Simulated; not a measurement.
# Calculations on AlN₂H₆OBr

## 1. Relaxation

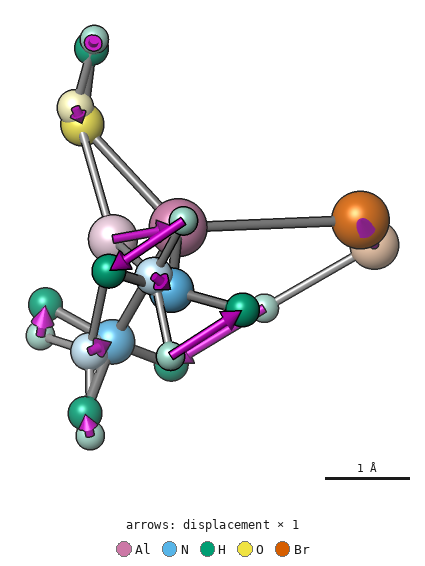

This is a relaxation of AlN2H6OBr. The starting structure is drawn faded, the final one solid; purple arrows show the displacements, at their true length. The two geometries are superimposed by the best rigid fit.

Style: ball-and-stick. Shown from a free direction.

The run was meant to prepare an end point of a later path (reaction) calculation, from a guessed geometry; whether the relaxed structure still is that end point isn't judged here.

These are results of RKS PBE/def2-SVP, not measurements. (no spin polarisation; force threshold 0.03 eV/Å; at most 50 steps)

**Atoms of which element are displaced furthest, and by how much?**

Hydrogen: up to 1.31 Å, against 0.89 Å for bromine.

**What happened in the run?**

An H atom moves most after the best rigid fit: 1.31 Å. Largest moves by element: H 1.31 Å, Br 0.89 Å, Al 0.80 Å, N 0.33 Å, O 0.23 Å. Near-neighbour distances that change, for instance: Br–H 1.518 → 3.060 Å, Al–Br 3.609 → 2.336 Å, H–N 2.245 → 1.030 Å, Al–N 1.880 → 2.038 Å. New bonds form, among them: Al–Br (3.61 → 2.34 Å), H–N (2.24 → 1.03 Å). Bonds break, among them: Br–H (1.52 → 3.06 Å). Bond angles that change, for instance: N–Al–O 113.2° → 92.3°, N–Al–N 120.2° → 106.7°, Al–N–H 120.1° → 107.9°. After 17 geometry steps the energy has fallen by 2.006 eV. The largest force component goes from 1.3 to 0.028 eV/Å.

Limits of the set-up: the start holds two separate molecules, 2.2 Å apart at their closest, whose relative position is a soft coordinate and is computed without a dispersion correction.

## 2. Relaxation

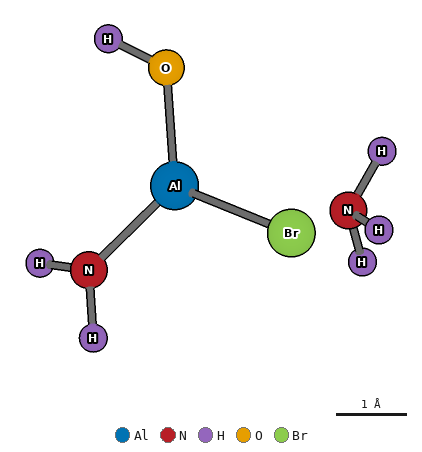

This is the input geometry for a relaxation of AlN₂H₆OBr. Style: ball-and-stick. Shown at a tilt.

The run was meant to prepare an end point of a later path (reaction) calculation, from a guessed geometry; whether the relaxed structure still is that end point isn't judged here.

Level of theory: RKS PBE/def2-SVP.

Input file:
```yaml
crystal:
  periodic: [false, false, false]
  atoms:
    - { symbol: Al, position_ang: [-0.125411, 0.547641, -0.480468] }
    - { symbol: "N", position_ang: [-0.14685, 0.14465, 2.591353] }
    - { symbol: H, position_ang: [-0.907572, -0.191708, 3.191665] }
    - { symbol: H, position_ang: [0.738109, -0.115097, 3.042608] }
    - { symbol: O, position_ang: [1.445163, -0.103892, -0.703164] }
    - { symbol: H, position_ang: [1.616791, -0.796851, -1.358124] }
    - { symbol: "N", position_ang: [-1.634073, -0.091662, -1.175142] }
    - { symbol: H, position_ang: [-1.802888, -1.0613, -1.453099] }
    - { symbol: H, position_ang: [-2.519332, 0.413371, -1.121862] }
    - { symbol: Br, position_ang: [-0.178288, 2.78269, 0.339556] }
    - { symbol: H, position_ang: [-0.189949, 1.18706, 2.584478] }
basis:
  gaussian: { orbitals: def2-SVP }
hamiltonian:
  xc: pbe
relax:
  f_tol: 0.03
  max_steps: 50
```

Run as
```bash
dft run input.yaml --threads 4 --pin off --max-ram 5120MiB --backend cpu --events-out ev --progress --plain --runs-dir out
```

Predict the outcome.

The largest move after the best rigid fit is that of H3, 0.85 Å. Largest moves by element: H 0.85 Å, N 0.60 Å, O 0.59 Å, Al 0.51 Å, Br 0.34 Å. Some distances before and after: Al1–N2 3.098 → 2.038 Å, Al1–Br10 2.381 → 2.335 Å, Al1–O5 1.715 → 1.749 Å, Al1–N7 1.780 → 1.807 Å. New bonds form, among them: Al1–N2 (3.10 → 2.04 Å). Among the angles between lasting bonds that change: O5–Al1–N7 126.1° → 121.3°, Al1–N7–H8 125.9° → 121.9°, N7–Al1–Br10 116.9° → 113.0°. Among other motions, groups turn about Al1–O5 by about 75°. After 12 geometry steps the energy has fallen by 1.073 eV. Largest force component: 0.95 eV/Å at the start, 0.029 eV/Å at the end. Cost: 22 s on 4 threads of Arm Neoverse V1, with other jobs on the host, peak memory 0.18 GiB.

The structure at the end:

```xyz
11

Al   -0.1620    0.5280    0.0296
N    -0.1634    0.2275    2.0451
H    -1.0054   -0.2763    2.3558
H     0.6704   -0.3278    2.2875
O     1.3391   -0.3453   -0.1751
H     1.7752   -0.3479   -1.0415
N    -1.7252   -0.1381   -0.5845
H    -1.7867   -1.0643   -1.0155
H    -2.4302    0.4703   -1.0086
Br   -0.1003    2.8618    0.0209
H    -0.1158    1.1272    2.5442
```

The end point in the same view:

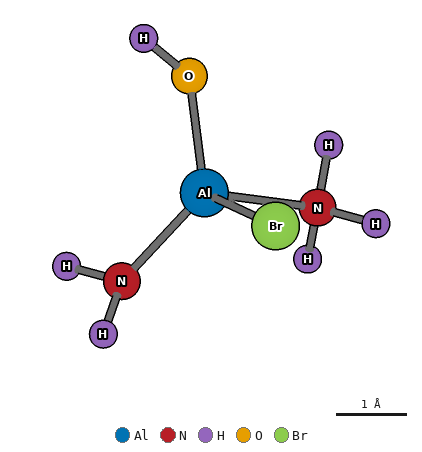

Limits of the set-up: the start holds two separate molecules, 2.8 Å apart at their closest, whose relative position is a soft coordinate and is computed without a dispersion correction.

## 3. Path

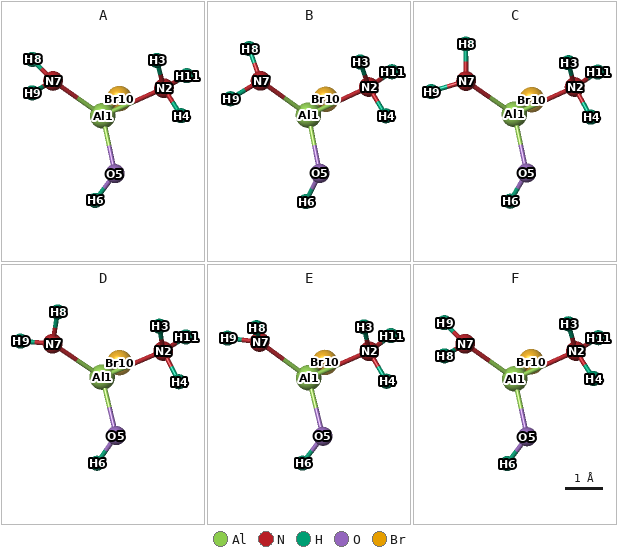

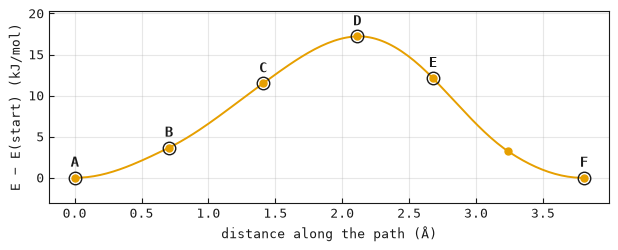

NEB run on AlN2H6OBr. Images are numbered from 0 (start) to 6 (end). Frames A to F are images 0, 1, 2, 3, 4, 6. Style: ball-and-stick. Shown face on.

These are results of RKS PBE/def2-SVP, not measurements. Set-up: 5 movable images; climbing image; force threshold 0.05 eV/Å; iteration limit 60; starting path through a guess of the saddle point.

Read off the barrier and say what moves.

Answer. No bond forms or breaks between the ends. Bond angles that change up to the highest image, for instance: Al1–N2–H3 112.2° → 117.9°, Al1–N2–H4 107.9° → 102.8°. The barrier is about 17.2 kJ/mol in both directions, with image 3 at the top; the ends have the same energy. The band is converged.
